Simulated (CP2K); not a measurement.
# Core excitations of water dimer, part 2 of 2

Where do the core excitations of water dimer lie (O K edge), and which settings decide that?

CP2K 2026.2; core excitations of water dimer by linear-response TDDFT with core-valence separation.

So far. Step 2 (Relaxing the start structure): The optimisation converged. Bond lengths (Å): O–H 0.971 to 0.980.

## (4) GW2X correction, O K edge

Level of this step: core excitations by linear-response TDDFT with core-valence separation, all-electron GAPW, PBEh(45%), GW2X correction of the core level (CP2K).

Changed: GW2X switched on. The orbitals of the earlier run with this functional and basis are copied in, so most of the SCF is skipped.

File run.inp:

```
&GLOBAL
  PROJECT mol
  RUN_TYPE ENERGY
  PRINT_LEVEL LOW
  PREFERRED_DIAG_LIBRARY SCALAPACK
&END GLOBAL
&FORCE_EVAL
  &DFT
    BASIS_SET_FILE_NAME EMSL_BASIS_SETS
    POTENTIAL_FILE_NAME POTENTIAL
    AUTO_BASIS RI_XAS MEDIUM
    CHARGE 0
    &MGRID
      CUTOFF 300
      REL_CUTOFF 50
      NGRIDS 5
    &END MGRID
    &QS
      METHOD GAPW
    &END QS
    &POISSON
      PERIODIC NONE
      PSOLVER WAVELET
    &END POISSON
    &SCF
      SCF_GUESS RESTART
      EPS_SCF 1.0E-07
      MAX_SCF 60
    &END SCF
    &XC
      &XC_FUNCTIONAL
        &HYB_GGA_XC_PBEH
          _BETA 0.45
        &END HYB_GGA_XC_PBEH
      &END XC_FUNCTIONAL
      &HF
        FRACTION 0.45
        &MEMORY
          MAX_MEMORY 4800
        &END MEMORY
      &END HF
    &END XC
    &XAS_TDP
      &DONOR_STATES
        DEFINE_EXCITED BY_INDEX
        ATOM_LIST 1 2
        STATE_TYPES 1s 1s
        N_SEARCH 2
        LOCALIZE
      &END DONOR_STATES
      TAMM_DANCOFF T
      N_EXCITED 24
      GRID O 150 200
      &KERNEL
        RI_REGION 3
        &XC_FUNCTIONAL
          &HYB_GGA_XC_PBEH
            _BETA 0.45
          &END HYB_GGA_XC_PBEH
        &END XC_FUNCTIONAL
        &EXACT_EXCHANGE
          FRACTION 0.45
        &END EXACT_EXCHANGE
      &END KERNEL
      &GW2X
      &END GW2X
    &END XAS_TDP
    &LOCALIZE
    &END LOCALIZE
  &END DFT
  &SUBSYS
    &CELL
      ABC 12 12 12
      PERIODIC NONE
    &END CELL
    &TOPOLOGY
      &CENTER_COORDINATES
      &END CENTER_COORDINATES
    &END TOPOLOGY
    &COORD
      O    -0.405385   -1.055910   -0.045404
      O     0.523627    1.634921   -0.044773
      H    -1.275983   -1.305064    0.307236
      H    -0.275100   -1.637083   -0.814449
      H     0.214704    0.704582   -0.036704
      H     1.218136    1.658554    0.634094
    &END COORD
    &KIND O
      BASIS_SET aug-cc-pVTZ
      POTENTIAL ALL
    &END KIND
    &KIND H
      BASIS_SET aug-cc-pVTZ
      POTENTIAL ALL
    &END KIND
  &END SUBSYS
&END FORCE_EVAL
```

Launch:

```bash
> OMP_NUM_THREADS=2 cp2k.psmp -i run.inp -o run.out
```

Numbers of over 12 decimals in the logs are rounded to 6 here.

Log:

```text
 [... SCF ...]
 Total energy:                                              -152.768486
 [...]
  # Start of calculations for donor state of type 1s for atom   1 of kind O
    The following localized MO(s) have been associated with the donor state(s)
    based on the overlap with the components of a minimal STO basis:
                                             Spin   MO index     overlap(sum)
                                                1          1          0.99970
    The next best overlap for spin 1 is 0.00000 for MO with index    1
    Mulliken population analysis retricted to the associated MO(s) yields:
                                                  Spin  MO index     charge
                                                     1         1      1.000
    - GW2X correction for donor MO with spin  1 and MO index    1:
                             iteration                convergence (eV)
                                     1                       18.077777
                                     2                        4.014549
                                     3                        0.070976
                                     4                        0.000018
      Final GW2X shift for this donor MO (eV):   4.328255
    Calculations done:
    First singlet XAS excitation energy (eV):                533.951135
    Ionization potentials for XPS (GW2X):                    537.928390
  # Start of calculations for donor state of type 1s for atom   2 of kind O
    The following localized MO(s) have been associated with the donor state(s)
    based on the overlap with the components of a minimal STO basis:
                                             Spin   MO index     overlap(sum)
                                                1          2          1.00014
    The next best overlap for spin 1 is 0.00000 for MO with index    1
    Mulliken population analysis retricted to the associated MO(s) yields:
                                                  Spin  MO index     charge
                                                     1         2      1.001
    - GW2X correction for donor MO with spin  1 and MO index    2:
                             iteration                convergence (eV)
                                     1                       17.976500
                                     2                        4.181823
                                     3                        0.077718
                                     4                        0.000022
      Final GW2X shift for this donor MO (eV):   4.255719
    Calculations done:
    First singlet XAS excitation energy (eV):                533.344002
    Ionization potentials for XPS (GW2X):                    536.078040
  !===========================================================================!
  !     End of TDDFPT driven X-rays absorption spectroscopy calculations      !
  !===========================================================================!
 ENERGY| Total FORCE_EVAL ( QS ) energy [hartree]           -152.119230
```

Run time: 23 s. Hardware: 2 threads of Arm Neoverse V1, shared host; peak memory 2 GiB; 40 s of CPU time.

The closing ENERGY line (-152.119 Ha) differs from the SCF total energy (-152.768 Ha); it is printed after the GW2X step and isn't used here.

Against PBEh(45%) in aug-cc-pVTZ, the leading lines move by +4.33 eV (O1, to 533.95) and +4.25 eV (O2, to 533.34).

| atom | GW2X shift (eV) | core ionisation energy (eV) | leading line (eV) | term value (eV) |
| --- | --- | --- | --- | --- |
| O1 | 4.33 | 537.93 | 533.95 | 3.98 |
| O2 | 4.26 | 536.08 | 533.34 | 2.74 |

## (5) Another basis, O K edge

Changed: basis from aug-cc-pVTZ to 6-31G*.

File run.inp:

```
&GLOBAL
  PROJECT mol
  RUN_TYPE ENERGY
  PRINT_LEVEL LOW
  PREFERRED_DIAG_LIBRARY SCALAPACK
&END GLOBAL
&FORCE_EVAL
  &DFT
    BASIS_SET_FILE_NAME EMSL_BASIS_SETS
    POTENTIAL_FILE_NAME POTENTIAL
    AUTO_BASIS RI_XAS MEDIUM
    CHARGE 0
    &MGRID
      CUTOFF 300
      REL_CUTOFF 50
      NGRIDS 5
    &END MGRID
    &QS
      METHOD GAPW
    &END QS
    &POISSON
      PERIODIC NONE
      PSOLVER WAVELET
    &END POISSON
    &SCF
      SCF_GUESS ATOMIC
      EPS_SCF 1.0E-07
      MAX_SCF 60
    &END SCF
    &XC
      &XC_FUNCTIONAL
        &HYB_GGA_XC_PBEH
          _BETA 0.45
        &END HYB_GGA_XC_PBEH
      &END XC_FUNCTIONAL
      &HF
        FRACTION 0.45
        &MEMORY
          MAX_MEMORY 4800
        &END MEMORY
      &END HF
    &END XC
    &XAS_TDP
      &DONOR_STATES
        DEFINE_EXCITED BY_INDEX
        ATOM_LIST 1 2
        STATE_TYPES 1s 1s
        N_SEARCH 2
        LOCALIZE
      &END DONOR_STATES
      TAMM_DANCOFF T
      N_EXCITED 24
      GRID O 150 200
      &KERNEL
        RI_REGION 3
        &XC_FUNCTIONAL
          &HYB_GGA_XC_PBEH
            _BETA 0.45
          &END HYB_GGA_XC_PBEH
        &END XC_FUNCTIONAL
        &EXACT_EXCHANGE
          FRACTION 0.45
        &END EXACT_EXCHANGE
      &END KERNEL
    &END XAS_TDP
    &LOCALIZE
    &END LOCALIZE
  &END DFT
  &SUBSYS
    &CELL
      ABC 12 12 12
      PERIODIC NONE
    &END CELL
    &TOPOLOGY
      &CENTER_COORDINATES
      &END CENTER_COORDINATES
    &END TOPOLOGY
    &COORD
      O    -0.405385   -1.055910   -0.045404
      O     0.523627    1.634921   -0.044773
      H    -1.275983   -1.305064    0.307236
      H    -0.275100   -1.637083   -0.814449
      H     0.214704    0.704582   -0.036704
      H     1.218136    1.658554    0.634094
    &END COORD
    &KIND O
      BASIS_SET 6-31G*
      POTENTIAL ALL
    &END KIND
    &KIND H
      BASIS_SET 6-31G*
      POTENTIAL ALL
    &END KIND
  &END SUBSYS
&END FORCE_EVAL
```

Log:

```text
 [... SCF ...]
 Total energy:                                              -152.663790
 [...]
  # Start of calculations for donor state of type 1s for atom   1 of kind O
    The following localized MO(s) have been associated with the donor state(s)
    based on the overlap with the components of a minimal STO basis:
                                             Spin   MO index     overlap(sum)
                                                1          1          0.99915
[...]
Mulliken population analysis retricted to the associated MO(s) yields:
                                                  Spin  MO index     charge
                                                     1         2      0.999
    Calculations done:
    First singlet XAS excitation energy (eV):                529.982237
  !===========================================================================!
  !     End of TDDFPT driven X-rays absorption spectroscopy calculations      !
  !===========================================================================!
 ENERGY| Total FORCE_EVAL ( QS ) energy [hartree]           -152.663790
```

The job ended after 23 s (2 threads; peak memory 1 GiB).

Against PBEh(45%) in aug-cc-pVTZ, the leading lines move by +0.79 eV (O1, to 530.41) and +0.89 eV (O2, to 529.98); the strength of O1's goes from 0.0145 to 0.0203. The next line of O1 over the strength cut lies 1.40 eV higher, against 1.46.

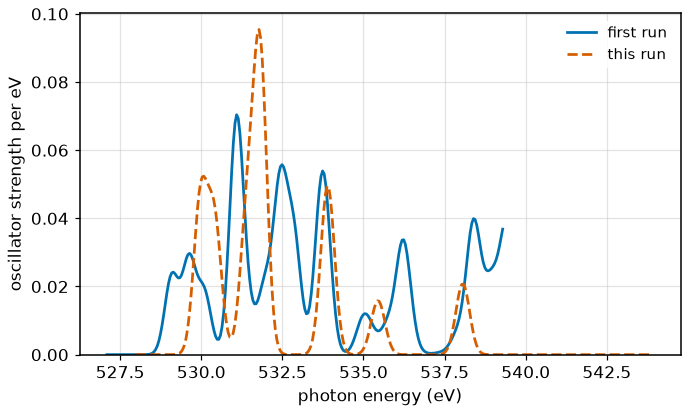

This run beside the first.

## (6) The O K edge level by level

| level | exact exchange (%) | O1 (eV) | O2 (eV) |
| --- | --- | --- | --- |
| PBEh(45%) | 45 | 529.62 | 529.09 |
| PBEh(45%) + GW2X | 45 | 533.95 | 533.34 |

Leading lines.

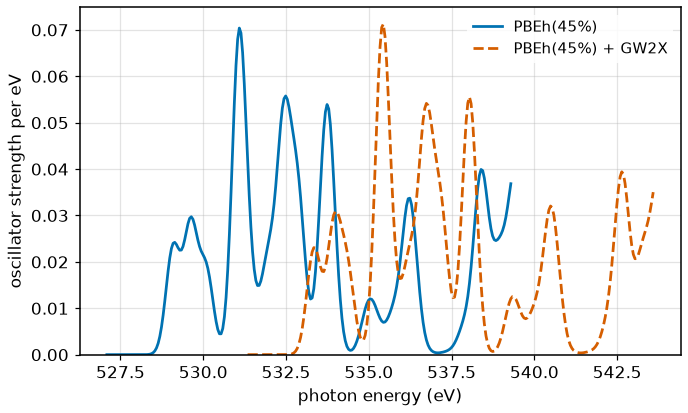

The spectrum at each level.

## (7) Outcome

```
O 1s ionisation energy, PBEh(45%) + GW2X  : O1 537.93 and O2 536.08 eV
O K edge, leading lines, PBEh(45%) + GW2X : O1 533.95 eV and O2 533.34 eV
```

What this shows: At PBEh(45%) + GW2X the leading lines run from O2 (bonded to 2 H, gives 1 H bond) to O1 (bonded to 2 H, takes 1 H bond) over 0.61 eV. Lines are vertical, at one geometry, with no vibrational structure. GW2X ionisation energies and lines can be off by 1 to 2 eV either way, and a good line position may hide errors that cancel. These values hold no scalar relativity, about 0.4 eV for O 1s. Rydberg lines, and the discretised continuum above threshold, depend on the basis and the box. This is one low-energy arrangement of the cluster, relaxed without a dispersion correction; others exist.

[Banner, clock and machine lines of the logs are left out without a mark of their own.]

[Logs are printed without paths, hosts, clocks, repeated set-up lines and the standing remarks that a program may print on its own settings, such as how far it seeks lower states.]

[Hosts, paths, dates, database ids (printed as entryN), source tags and the programs' standing remarks are cut or masked in the printed files.]
